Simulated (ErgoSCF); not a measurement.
# BH2 (boron dihydride): UB3P86(VWN5)/DunningDZ

What is the energy change on altering one bond length of BH2 (boron dihydride) at UB3P86(VWN5)/DunningDZ? 

The calculation is run with ErgoSCF 3.8.

6 further runs of the same task are left out: 4 that didn't finish, 2 set aside as unsound or not needed.

## Step 1: The structure to begin with

BH2 has 3 atoms, charge 0, and is taken as a doublet. As SMILES, `[BH2]`. The shape is that of a GFN2-xTB optimisation.

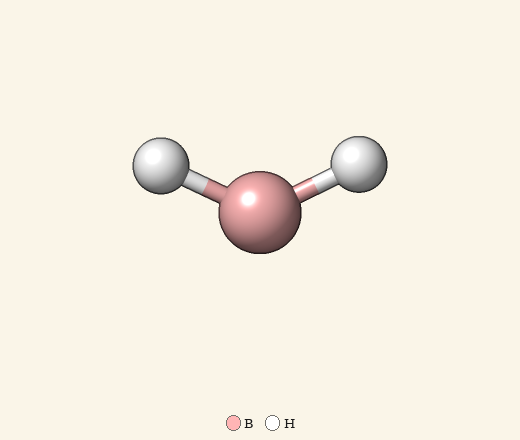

Viewed from a chosen angle; boron pink, hydrogen white.

## Step 2: The energy at UB3P86(VWN5)/DunningDZ

The input, input.ego:

```
set_nthreads("env")
molecule_inline
B  0.49669561 -0.31412917 0.24309437
H  0.52916111 1.86198495 0.49318072
H  -1.02585672 -1.54785577 -0.73629399
EOF
scf.output_mulliken_pop = 1
scf.max_number_of_iterations = 150
tmpdir = "."
basis = "DunningDZ"
spin_polarization = 1
run "B3P86"
```

Started as:

```console
$ ergo input.ego
```

What it wrote:

```text
[...]
INDF Weighted mixed functional:
[...]
INSC Energy   1 =        -15.97165242472
[...]
INDE PURIFICATION CONVERGED after 42 iterations
[...]
INDE PURIFICATION CONVERGED after 35 iterations
[...]
INDE PURIFICATION CONVERGED after 29 iterations
[...]
INDE E(LUMO) - E(HOMO) <=          0.35787253584 =          9.73820784607 eV
[...]
INSC Energy  10 =        -25.91578665264  ( diff     -0.000000000003642 )
[...]
RESC CONVERGED after  10 iterations.
RESC FINAL ENERGY:        -25.91578665264
RESC FINAL <S2> =          0.75087344826
[...]
INSC SCF: dipole_moment_x [atomic units] =      -0.23711707
INSC SCF: dipole_moment_y [atomic units] =       0.15000009
INSC SCF: dipole_moment_z [atomic units] =      -0.11605322
[...]
```

Run time: 0.88 s. Hardware: 1 thread of Arm Neoverse V2, shared host.

## Step 3: The distorted shape, same level

The input, input.ego:

```
set_nthreads(1)
scf.output_mulliken_pop = 1
scf.max_number_of_iterations = 150
basis = "DunningDZ"
spin_polarization = 1
tmpdir = "."
molecule_inline
B      0.42051886    -0.37585519     0.19409377
H      0.45298436     1.80025893     0.44418013
H     -1.02585672    -1.54785577    -0.73629399
EOF
run "B3P86"
```

Started as:

```console
$ ergo input.ego
```

What it wrote:

```text
[...]
INDF Weighted mixed functional:
[...]
INSC Energy   1 =        -15.97432494902
[...]
INDE PURIFICATION CONVERGED after 42 iterations
[...]
INDE PURIFICATION CONVERGED after 34 iterations
[...]
INDE PURIFICATION CONVERGED after 29 iterations
[...]
INDE E(LUMO) - E(HOMO) <=          0.36591683050 =          9.95710425616 eV
[...]
INSC Energy  10 =        -25.91152452181  ( diff     -0.000000000013983 )
[...]
RESC CONVERGED after  10 iterations.
RESC FINAL ENERGY:        -25.91152452181
RESC FINAL <S2> =          0.75085009926
[...]
INSC SCF: dipole_moment_x [atomic units] =      -0.25396699
INSC SCF: dipole_moment_y [atomic units] =       0.13349090
INSC SCF: dipole_moment_z [atomic units] =      -0.12719616
[...]
```

Wall time 0.86 s (1 thread of Arm Neoverse V2, shared host).

## Step 4: What came out

At UB3P86(VWN5)/DunningDZ:

| quantity | value |
| --- | --- |
| first shape: total energy | -25.91579 Eh |
| first shape: dipole moment | 0.77 D |
| first shape: ⟨S²⟩ | 0.751 |
| distorted shape: total energy | -25.91152 Eh |
| distorted shape: dipole moment | 0.80 D |
| distorted shape: ⟨S²⟩ | 0.751 |
| energy change with the B1–H3 bond shortened from 1.159 to 1.101 Å | 0.116 eV |

In words: With the B1–H3 bond shortened from 1.159 to 1.101 Å the energy rises by 0.12 eV (11.2 kJ/mol). The first shape isn't relaxed at this level, so the change isn't measured from a minimum.
